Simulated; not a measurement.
**NiPt in the L11 ordering: electron–phonon coupling and resistivity**

Question: is the lattice of NiPt in the L11 ordering stable, and if so, what are its coupling constant and resistivity?

Calculated with an electronic-structure code; DFT LDA, scalar-relativistic, plane waves, PAW.

The structure was built from a prototype and need not be the compound's stable phase.

**1. Starting point**

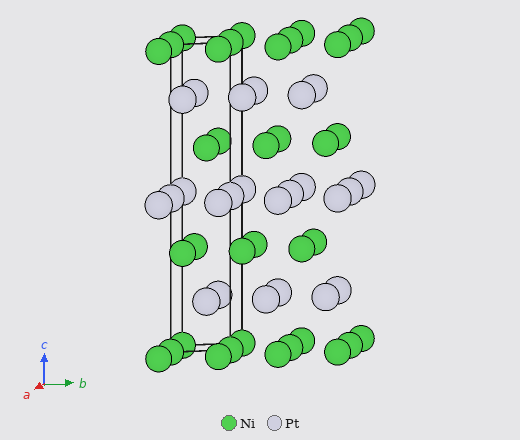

The starting structure, seen slightly off an axis (nickel green, platinum light grey). 2×3×1 cells are drawn. This picture shows the conventional cell, with its axes. Some periodic images of atoms are drawn too.

**2. Relaxation**

The structure is brought to rest under this functional.

The input, input.yaml:

```yaml
crystal:
  lattice:
    - [3.73072, 1.86536, 1.86536]
    - [1.86536, 3.73072, 1.86536]
    - [1.86536, 1.86536, 3.73072]
  atoms:
    - { symbol: Ni, position: [0.0, 0.0, 0.0], spin: 0.85 }
    - { symbol: Pt, position: [0.5, 0.5, 0.5], spin: 0.22 }
kpoints:
  mp_grid: { grid: [15, 15, 15] }
hamiltonian:
  xc: lda
scf:
  occupations: { method: gaussian, width: 0.1 }
output:
  forces: true
  stress: true
  eigenvalues: true
  populations: true
  write_density: true
  write_potential: true
  elf: true
  volumetric_format: npy
magnetization:
  spin_polarized: true
relax:
  adjacent_minimum: "off"
  f_tol: 0.005
  max_steps: 80
  cell: { stress_tol: 0.05 }
```

Run with:

```bash
> dft run input.yaml --threads 4 --pin off --max-ram 8192MiB --backend cpu --events-out ev --progress --plain --runs-dir out
```

Numbers of over 12 decimals in the logs are rounded to 6 here.

Output:

```text
basis.fft_grid_basis auto: the FFT boxes are laid along the combinations [[1, -1, 0], [0, 1, 0], [0, -1, 1]] of the cell's own vectors, 2.638, 4.569 and 2.638 Å long. The dense box has 18×32×18 points. Along the cell's own vectors, as sized, it would have 32×32×32, 3.16 times as many. Of the 12 symmetry operations that the crystal satisfies within crystal.symmetry.tolerance (time reversal apart; of a slab, those that [...]
Engine: dft, aarch64-unknown-linux-gnu
Pseudopotentials: kind: paw
Pseudopotential: Ni, paw, valence charge 18, recommended cutoff 420 eV (normal), Ni.paw
Pseudopotential: Pt, paw, valence charge 18, recommended cutoff 420 eV (normal), Pt.paw
Functional definition: SPW92
  exchange = slater_x
  correlation = pw_c
Crystal: 2 atoms, lattice volume = 25.963 Å³
Basis set: ecut = 420 eV, 525 PW (Γ), FFT grids on a1−a2, a2, −a2+a3
Bands: 23, of which v1, the nominal top of the filled ones, is band 18 counted from 1 (17 counted from 0)
Symmetry: 12 space group operations
Space group: R-3m (ITA 166), of the structure as read, at distance tolerance 3.0e-5 Å
Magnetic group: BNS 166.97 (UNI 1327), of the structure as read, at distance tolerance 3.0e-5 Å
k-points: 344 of 3375
Non-local potential: Ni, projectors of the file, l = 0: 3, l = 1: 2, l = 2: 3, l = 3: 1
Non-local potential: Pt, projectors of the file, l = 0: 3, l = 1: 2, l = 2: 2, l = 3: 1
PAW form: soft (Blöchl's): semilocal exchange-correlation on the pseudo side does not see the compensation charge
PAW frozen core: Ni, regenerated for the run's functional, and the local potential with it (the file was generated under x = pbe(κ = 0.804, μ = 0.219515), c = pbe(β = 0.066725))
PAW frozen core: Pt, regenerated for the run's functional, and the local potential with it (the file was generated under x = pbe(κ = 0.804, μ = 0.219515), c = pbe(β = 0.066725))
PAW one-centre angular grid: Ni, 590 points (default); XC on 64 Gauss nodes
PAW one-centre angular grid: Pt, 590 points (default); XC on 64 Gauss nodes
Initial density: superposition of atomic densities (chi_scale 0.1, normalization cell)
Starting moments: Σ|m| = 1.07 μB on 2 of 2 sites
Initial wavefunctions: pseudopotential atomic-orbital guess
Functional: x = slater, c = lda
SCF iter   1: F=—  HF=-18017.353336 eV  |F-HF|=—  |Δ(HF+E_count)|=         —  Δρ=4.93e-2 (↑4.60e-2 ↓4.93e-2)  dr2=3.26e0  dr2_m=2.31e-2  M=0.946 μB ∫|m|=0.992 μB  β_m=0.30  ethr=3.10e-3  ⟨swp⟩=4.8  Hψ=58810  notcnv=0
Mixer restart at iter 1: flushing history
preconditioner: auto → none  [metal: Δε(μ)=0.005 eV  Ē_g=10.216 eV  σ=0.100 eV  W_gap=0.03  n_scr=8 (ndim 8)  ℏωp=32.6 eV  f_vac=0.000  D(μ)=2.97/eV (n_scr^D=36)  sad-step TF]
SCF iter   2: F=—  HF=-18017.688987 eV  |F-HF|=—  |Δ(HF+E_count)|=   3.36e-1  Δρ=3.96e-2 (↑3.67e-2 ↓3.96e-2)  dr2=2.46e0  dr2_m=7.57e-3  M=0.908 μB ∫|m|=0.961 μB  β_m=0.43  ethr=3.10e-3  ⟨swp⟩=2.0  Hψ=24100  notcnv=0  defer=299
SCF iter   3: F=—  HF=-18019.243082 eV  |F-HF|=—  |Δ(HF+E_count)|=    1.55e0  Δρ=9.61e-2 (↑6.57e-2 ↓9.61e-2)  dr2=5.85e0  dr2_m=6.71e-2  M=1.080 μB ∫|m|=1.126 μB  β_m=0.41  ethr=3.10e-3  ⟨swp⟩=3.9  Hψ=36922  notcnv=0  defer=301  recentre
SCF iter   4: F=—  HF=-18018.332392 eV  |F-HF|=—  |Δ(HF+E_count)|=   9.11e-1  Δρ=1.03e-2 (↑9.70e-3 ↓1.03e-2)  dr2=7.30e-2  dr2_m=7.68e-4  M=0.912 μB ∫|m|=0.977 μB  β_m=0.47  ethr=3.10e-3  ⟨swp⟩=2.6  Hψ=29303  notcnv=0  defer=254
SCF iter   5: F=—  HF=-18018.357806 eV  |F-HF|=—  |Δ(HF+E_count)|=         —  Δρ=3.50e-3 (↑3.50e-3 ↓3.40e-3)  dr2=7.15e-3  dr2_m=3.38e-4  M=0.932 μB ∫|m|=0.999 μB  β_m=0.47  ethr=2.03e-4  ⟨swp⟩=1.9  Hψ=22752  notcnv=0  defer=263
Mixer restart at iter 5: flushing history
SCF iter   6: F=—  HF=-18018.378953 eV  |F-HF|=—  |Δ(HF+E_count)|=   2.11e-2  Δρ=3.91e-3 (↑1.88e-3 ↓3.91e-3)  dr2=6.54e-3  dr2_m=6.33e-4  M=0.946 μB ∫|m|=1.015 μB  β_m=0.40  ethr=1.99e-5  ⟨swp⟩=2.1  Hψ=27047  notcnv=0  defer=291
SCF iter   7: F=—  HF=-18018.376561 eV  |F-HF|=—  |Δ(HF+E_count)|=   2.39e-3  Δρ=5.16e-3 (↑1.69e-3 ↓5.16e-3)  dr2=1.01e-2  dr2_m=8.56e-4  M=0.914 μB ∫|m|=0.983 μB  β_m=0.28  ethr=1.82e-5  ⟨swp⟩=2.1  Hψ=23523  notcnv=0  defer=282
SCF iter   8: F=—  HF=-18018.382693 eV  |F-HF|=—  |Δ(HF+E_count)|=   6.13e-3  Δρ=2.98e-3 (↑4.88e-4 ↓2.98e-3)  dr2=2.15e-3  dr2_m=5.37e-4  M=0.915 μB ∫|m|=0.985 μB  β_m=0.34  ethr=1.82e-5  ⟨swp⟩=1.1  Hψ=21125  notcnv=0  defer=287
SCF iter   9: F=—  HF=-18018.384776 eV  |F-HF|=—  |Δ(HF+E_count)|=   2.08e-3  Δρ=4.27e-4 (↑3.64e-4 ↓4.27e-4)  dr2=2.97e-5  dr2_m=2.51e-5  M=0.918 μB ∫|m|=0.987 μB  β_m=0.51  ethr=5.97e-6  ⟨swp⟩=2.0  Hψ=19259  notcnv=0  defer=288
SCF iter  10: F=—  HF=-18018.385690 eV  |F-HF|=—  |Δ(HF+E_count)|=   9.15e-4  Δρ=1.86e-4 (↑8.68e-5 ↓1.86e-4)  dr2=1.07e-5  dr2_m=1.00e-6  M=0.912 μB ∫|m|=0.982 μB  β_m=0.41  ethr=8.26e-8  ⟨swp⟩=2.1  Hψ=26672  notcnv=0  defer=288
SCF iter  11: F=—  HF=-18018.385710 eV  |F-HF|=—  |Δ(HF+E_count)|=   1.94e-5  Δρ=5.73e-5 (↑2.16e-5 ↓5.73e-5)  dr2=3.36e-7  dr2_m=2.93e-7  M=0.912 μB ∫|m|=0.981 μB  β_m=0.60  ethr=2.98e-8  ⟨swp⟩=2.1  Hψ=21815  notcnv=0  defer=288
SCF iter  12: F=—  HF=-18018.385712 eV  |F-HF|=—  |Δ(HF+E_count)|=   2.10e-6  Δρ=3.70e-5 (↑7.93e-6 ↓3.70e-5)  dr2=3.29e-7  dr2_m=6.40e-8  M=0.912 μB ∫|m|=0.981 μB  β_m=0.70  ethr=9.32e-10  ⟨swp⟩=2.1  Hψ=21730  notcnv=0  defer=288
SCF iter  13: F=—  HF=-18018.385712 eV  |F-HF|=—  |Δ(HF+E_count)|=   5.05e-7  Δρ=5.73e-6 (↑1.26e-6 ↓5.73e-6)  dr2=6.52e-9  dr2_m=2.16e-9  M=0.911 μB ∫|m|=0.981 μB  β_m=0.80  ethr=9.15e-10  ⟨swp⟩=2.1  Hψ=25238  notcnv=0  defer=288
SCF iter  14: F=-18018.385712 eV  HF=-18018.385712 eV  |F-HF|=1.41e-9  |Δ(HF+E_count)|=   2.75e-9  Δρ=2.02e-6 (↑5.54e-7 ↓2.02e-6)  dr2=1.50e-9  dr2_m=2.57e-10  M=0.911 μB ∫|m|=0.981 μB  ethr=1.81e-11  ⟨swp⟩=7.3  Hψ=88513  notcnv=0
the search or the solves at the SCF's close seem to have found levels that the self-consistency loop had missed (the run counts 2). By its estimate they hold under 1e-12 electrons; where the run keeps them, the occupations were computed again with them
SCF 1 converged in 14 iterations: F = -18018.385712 eV  dr2 = 1.50e-9
  greatest PAW one-centre occupation: 1.002 electrons in one spin orbital (limit 2), on the Ni atom at site 0 (counted from 0), in its partial waves of l = 1
relax step   1: F+E_penalty+E_count = -18018.38571219 eV  Δ(F+E_penalty+E_count) = +0.000e0 eV  max|allowed force component| = 3.450e-28 eV/Å  Δτ_max = 0.0000 Å  P = -5.014 GPa  Ω = 25.963 Å³  (14 SCF iters, dr2 threshold 1.00e-7 eV, accepted)
Crystal: 2 atoms, lattice volume = 25.277 Å³
[...]
SCF iter   8: F=—  HF=-18018.425548 eV  |F-HF|=—  |Δ(HF+E_count)|=   7.03e-8  Δρ=7.42e-6 (↑2.72e-6 ↓7.42e-6)  dr2=1.36e-8  dr2_m=4.72e-9  M=0.895 μB ∫|m|=0.956 μB  β_m=0.93  ethr=5.07e-11  ⟨swp⟩=2.1  Hψ=27090  notcnv=0
SCF iter   9: F=-18018.425548 eV  HF=-18018.425548 eV  |F-HF|=4.55e-8  |Δ(HF+E_count)|=   8.55e-9  Δρ=9.09e-6 (↑3.78e-6 ↓9.09e-6)  dr2=4.89e-8  dr2_m=4.39e-9  M=0.895 μB ∫|m|=0.956 μB  ethr=3.78e-11  ⟨swp⟩=6.0  Hψ=101417  notcnv=0
SCF 3 converged in 9 iterations: F = -18018.425548 eV  dr2 = 4.89e-8
relax step   3: F+E_penalty+E_count = -18018.42554832 eV  Δ(F+E_penalty+E_count) = -2.100e-3 eV  max|allowed force component| = 4.376e-28 eV/Å  Δτ_max = 0.0000 Å  P = -0.664 GPa  Ω = 25.423 Å³  energy of the carried Pulay correction = +2.037e-4 eV  (9 SCF iters, dr2 threshold 2.00e-7 eV, accepted)
[...]
relax step   4: F+E_penalty+E_count = -18018.42596532 eV  Δ(F+E_penalty+E_count) = -4.170e-4 eV  max|allowed force component| = 2.945e-28 eV/Å  Δτ_max = 0.0000 Å  P = +0.001 GPa  Ω = 25.363 Å³  energy of the carried Pulay correction = +2.335e-4 eV  (9 SCF iters, dr2 threshold 2.00e-7 eV, accepted)
Initial wavefunctions: pseudopotential atomic-orbital guess (no wavefunctions were taken with the density)
iter 1 solved again at ethr=1.95e-8 eV; its pass at ethr=3.10e-3 eV (dr2=7.01e-6 eV) is discarded
SCF iter   1: F=—  HF=-18018.425750 eV  |F-HF|=—  |Δ(HF+E_count)|=         —  Δρ=5.58e-5 (↑4.02e-5 ↓5.58e-5)  dr2=5.32e-7  dr2_m=3.43e-8  M=0.891 μB ∫|m|=0.953 μB  β_m=0.65  ethr=1.95e-8  ⟨swp⟩=3.1  Hψ=108600  notcnv=0
preconditioner: auto → none  [metal: Δε(μ)=0.002 eV  Ē_g=10.756 eV  σ=0.100 eV  W_gap=0.01  n_scr=2 (ndim 8)  ℏωp=33.0 eV  f_vac=0.000  D(μ)=3.41/eV (n_scr^D=48)]
SCF iter   2: F=—  HF=-18018.425756 eV  |F-HF|=—  |Δ(HF+E_count)|=   6.41e-6  Δρ=4.66e-5 (↑4.50e-5 ↓4.66e-5)  dr2=1.28e-6  dr2_m=2.11e-9  M=0.891 μB ∫|m|=0.953 μB  β_m=0.30  ethr=1.48e-9  ⟨swp⟩=2.0  Hψ=28501  notcnv=0
SCF iter   3: F=—  HF=-18018.425756 eV  |F-HF|=—  |Δ(HF+E_count)|=   3.47e-7  Δρ=1.91e-5 (↑1.71e-5 ↓1.91e-5)  dr2=3.61e-8  dr2_m=7.48e-9  M=0.891 μB ∫|m|=0.953 μB  β_m=0.39  ethr=1.48e-9  ⟨swp⟩=2.0  Hψ=27015  notcnv=0
SCF iter   4: F=—  HF=-18018.425756 eV  |F-HF|=—  |Δ(HF+E_count)|=   1.17e-7  Δρ=5.78e-6 (↑5.40e-6 ↓5.78e-6)  dr2=6.51e-9  dr2_m=1.81e-9  M=0.891 μB ∫|m|=0.953 μB  β_m=0.43  ethr=1.00e-10  ⟨swp⟩=2.3  Hψ=21874  notcnv=0
SCF iter   5: F=—  HF=-18018.425756 eV  |F-HF|=—  |Δ(HF+E_count)|=   3.82e-8  Δρ=4.45e-6 (↑2.06e-6 ↓4.45e-6)  dr2=4.01e-9  dr2_m=1.05e-9  M=0.891 μB ∫|m|=0.953 μB  β_m=0.64  ethr=1.81e-11  ⟨swp⟩=2.1  Hψ=20089  notcnv=0
SCF iter   6: F=—  HF=-18018.425756 eV  |F-HF|=—  |Δ(HF+E_count)|=   2.48e-8  Δρ=4.18e-6 (↑8.52e-7 ↓4.18e-6)  dr2=2.90e-9  dr2_m=1.18e-9  M=0.891 μB ∫|m|=0.953 μB  β_m=0.82  ethr=1.12e-11  ⟨swp⟩=2.0  Hψ=22039  notcnv=0
SCF iter   7: F=—  HF=-18018.425756 eV  |F-HF|=—  |Δ(HF+E_count)|=   9.73e-9  Δρ=1.02e-6 (↑4.97e-7 ↓1.02e-6)  dr2=2.15e-10  dr2_m=8.71e-11  M=0.891 μB ∫|m|=0.953 μB  β_m=0.74  ethr=8.06e-12  ⟨swp⟩=2.0  Hψ=28510  notcnv=0
SCF iter   8: F=—  HF=-18018.425756 eV  |F-HF|=—  |Δ(HF+E_count)|=  1.24e-10  Δρ=3.10e-7 (↑1.21e-7 ↓3.10e-7)  dr2=5.55e-11  dr2_m=5.36e-12  M=0.891 μB ∫|m|=0.953 μB  β_m=0.72  ethr=1.00e-12  ⟨swp⟩=2.0  Hψ=22826  notcnv=0
SCF iter   9: F=—  HF=-18018.425756 eV  |F-HF|=—  |Δ(HF+E_count)|=  5.82e-11  Δρ=1.87e-7 (↑7.89e-8 ↓1.87e-7)  dr2=1.97e-11  dr2_m=1.66e-12  M=0.891 μB ∫|m|=0.953 μB  β_m=0.86  ethr=1.00e-12  ⟨swp⟩=1.0  Hψ=15825  notcnv=0
SCF iter  10: F=—  HF=-18018.425756 eV  |F-HF|=—  |Δ(HF+E_count)|=  1.82e-11  Δρ=3.99e-8 (↑2.94e-8 ↓3.99e-8)  dr2=1.89e-12  dr2_m=4.13e-14  M=0.891 μB ∫|m|=0.953 μB  β_m=0.93  ethr=1.00e-12  ⟨swp⟩=1.0  Hψ=15831  notcnv=0
SCF iter  11: F=-18018.425756 eV  HF=-18018.425756 eV  |F-HF|=3.64e-12  |Δ(HF+E_count)|=  3.64e-12  Δρ=4.51e-8 (↑3.87e-8 ↓4.51e-8)  dr2=1.13e-12  dr2_m=9.26e-15  M=0.891 μB ∫|m|=0.953 μB  ethr=1.00e-12  ⟨swp⟩=3.9  Hψ=63004  notcnv=0
SCF 5 converged in 11 iterations: F = -18018.425756 eV  dr2 = 1.13e-12
relax step   5: F+E_penalty+E_count = -18018.42575615 eV  Δ(F+E_penalty+E_count) = +2.092e-4 eV  max|allowed force component| = 2.356e-28 eV/Å  Δτ_max = 0.0000 Å  P = +0.004 GPa  Ω = 25.363 Å³  stress off target by 3.48e-2 GPa  SCF on the basis re-selected at this cell (its energy is not comparable with the rows above)  (11 SCF iters)
basis re-selected at this cell: Δ(F+E_penalty+E_count) = +2.092e-4 eV, ΔP = +0.002 GPa vs the last step (what re-selecting the basis moved, of the pressure what is left beyond the Pulay correction that the steps carried, after the strain that the cell walked since its last selection, with what the two solves' SCF thresholds leave and, on support functions, any second-order correction that the steps lacked; it is no measure of the basis error at this ecutwfc). The dense FFT grid was sized anew with the basis: this SCF ran on 18×30×18 points, the steps before it on 18×32×18, so part of this shift can come from that change (see relax.cell in the input reference). [rest of the remark cut]
SCF converged after 11 iterations
Magnetization: 0.8914 μB (18.4457 up, 17.5543 down)
Absolute magnetization: 0.9534 μB (∫|ρ↑−ρ↓|, with the PAW one-centre terms)
Spin contamination: 0.0131 ħ² per cell (⟨S²⟩ above its minimum at these occupations)
Per-site moments (μB) at R_I (Å): [(0.710045, 1.063390), (0.205588, 1.063390)]
Free energy (F): -18018.425756 eV
Harris-Foulkes:  -18018.425756 eV  (|F-HF|=3.64e-12)
Internal energy: -18018.408716 eV  (E = F + TS)
E sigma→0 (E₀):  -18018.417236 eV
Entropy (-TS):   -0.017040 eV (-8.520 meV/atom)
Fermi energy:    21.558584 eV
--- Per-component energies (eV) ---
  E_band       = -386.602698
  E_kinetic    = 923.771727
  E_local      = -4930.025957  (includes V_loc(G=0)·N_el)
  E_nonlocal   = 847.646223
  E_hartree    = 2004.915963
  E_xc         = -345.996727
  E_vxc        = -413.558262  (∫ρ·V_xc dr)
  E_paw        = -10742.789162  (= ΣΔE_a)
  E_vpaw       = -824.269016  (= ΣTr[D̂ρ^β])
  E_aug_tail   = 0.000569  (compensation charges beyond the density's cutoff)
  E_ewald      = -5776.829342
  E_core_change = 0.897990  (= ΣΔE_core)
  E_smearing   = -0.017040  (= −TS)
  E_closure    = -0.000000  (closes the sum)
  Σ components = -18018.425756   (vs F -18018.425756, Δ=0.00e0)
--- Forces (eV/Å), atoms counted from 1 ---
  atom   1  Ni     0.00000000     0.00000000    -0.00000000
  atom   2  Pt     0.00000000     0.00000000    -0.00000000
  max |Σ_I F_I| component: 6.06e-28 eV/Å
--- Stress (GPa, compression-positive) ---
        0.003559       0.015620       0.015620
        0.015620       0.003559       0.015620
        0.015620       0.015620       0.003559
  P = ⅓ Tr σ = 0.0036 GPa (0.036 kbar)
--- Band table (eV; the first three rows and the last of 688) ---
  k-point 0 ↑: bands = [... 14 lower, 19.0757, 20.2307, 20.2307, 21.3430, 21.3430, 21.4314, 28.3576, 36.7859, ... 1 higher]
  k-point 1 ↑: bands = [... 14 lower, 19.1086, 20.1818, 20.2497, 20.3420, 21.2947, 22.6285, 28.3881, 37.0687, ... 1 higher]
  k-point 2 ↑: bands = [... 14 lower, 19.1918, 19.6305, 20.0663, 20.3104, 21.1602, 23.9217, 28.5277, 37.2407, ... 1 higher]
  k-point 343 ↓: bands = [... 14 lower, 20.1059, 20.1966, 20.2880, 20.3886, 20.9205, 21.0526, 35.1444, 37.6359, ... 1 higher]
--- Relaxed structure (4 steps of the walk, 4 accepted, 1 SCFs on fresh bases) ---
  F+E_penalty+E_count = -18018.42575615 eV   max|allowed force component| = 2.356e-28 eV/Å   (the final SCF, on the basis selected at the relaxed cell)
  cell:  # Å, volume = 25.3626 Å³
    - [3.644802, 1.764534, 1.764534]
    - [1.764534, 3.644802, 1.764534]
    - [1.764534, 1.764534, 3.644802]
  atoms:
    - { symbol: Ni, position: [0, 0, 0] }
    - { symbol: Pt, position: [0.500000, 0.500000, 0.500000] }
--- Löwdin populations: 2 sites ---
  site symbol       q [e]    m [muB]
     0     Ni     17.6817     0.6856
     1     Pt     17.9408     0.2326
  spilling = 0.010487 (of n_electrons = 36.000000)
```

Elapsed: 45 s, on 4 threads of Arm Neoverse V2, shared host; peak memory 0.61 GiB; 2.9 min of CPU time.

Relaxation path:

```csv
step,energy less that of the first step (eV),largest force component (eV/Å),pressure (GPa),volume (Å³)
1,0.0000,0.0000,-5.01,25.96
2,-0.0377,0.0000,1.08,25.28
3,-0.0398,0.0000,-0.66,25.42
4,-0.0403,0.0000,0.00,25.36
5*,-0.0400,0.0000,0.00,25.36
```

Relaxation steps marked * repeat the geometry before them on a plane-wave basis chosen anew for their cell, so energy and pressure can jump there.

Forces are held to the 12 operations that the run works with; a distortion that breaks them can't arise in this run.

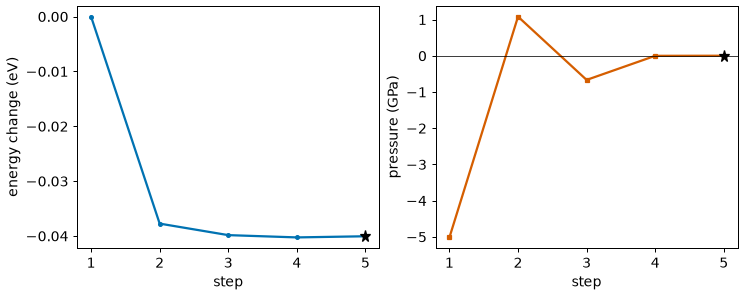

Energy and pressure along the relaxation. Stars mark steps on a basis chosen anew.

```csv
"conventional cell, symmetrised",before,after,change
a (Å),2.638,2.659,+0.8 %
b (Å),2.638,2.659,+0.8 %
c (Å),12.924,12.426,-3.9 %
volume (Å³/atom),12.98,12.68,-2.3 %
```

The relaxed structure:

```
Ni Pt
1.0
     3.64480    1.76453    1.76453
     1.76453    3.64480    1.76453
     1.76453    1.76453    3.64480
Ni Pt
1 1
Direct
  0.00000 0.00000 0.00000
  0.50000 0.50000 0.50000
```

Numbers from this step:

```yaml
magnetization: 0.8914 μB
absolute_magnetization: 0.9534 μB
site_moments: 0.7100, 0.2056 μB
pressure: 0.003559 GPa
volume_per_atom: 12.68 Å³
metallic_on_mesh: yes
gap_on_the_k_mesh: 0 eV
```

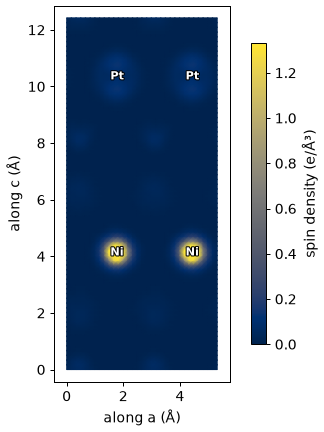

Spin density in the ac plane of the conventional cell at fractional y = 0.333, with atoms of Ni and Pt within 0.2 Å of it.

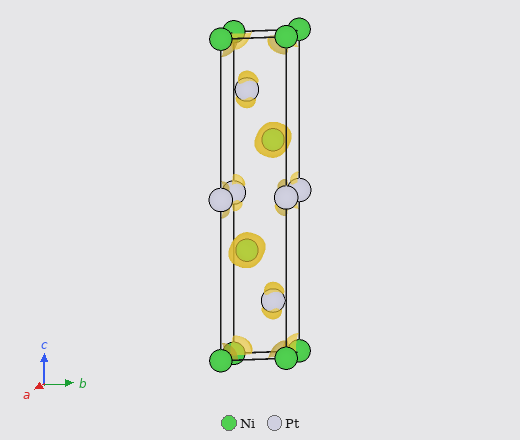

Surface of spin density = 0.089 e/Å³, which holds about 70 % of the integral of its size.

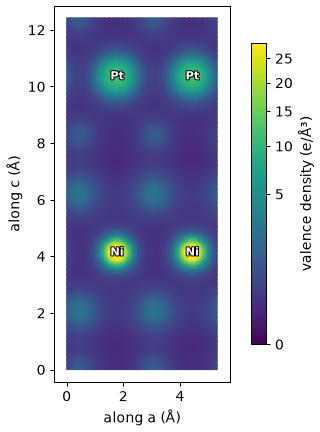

Valence density in the ac plane of the conventional cell at fractional y = 0.333, with atoms of Ni and Pt within 0.2 Å of it. It is the smooth field of the valence electrons, not physical close to the nuclei. The colour scale is stretched toward low values.

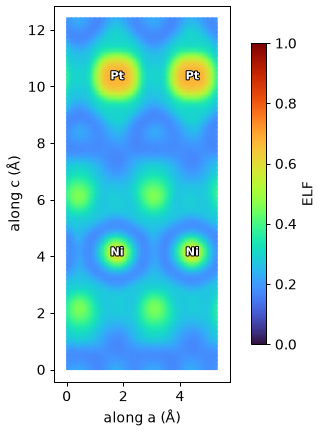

ELF in the ac plane of the conventional cell at fractional y = 0.333, with atoms of Ni and Pt within 0.2 Å of it. It is the smooth field of the valence electrons, not physical close to the nuclei.

The largest force is now zero by symmetry and the largest stress component 0.016 GPa.

[end of part 1 of 4]

[Logs are printed without paths, hosts, clocks, repeated set-up lines and the standing remarks that a program may print on its own settings, such as how far it seeks lower states.]

[Hosts, paths, dates, database ids (printed as entryN), source tags and the programs' standing remarks are cut or masked in the printed files.]
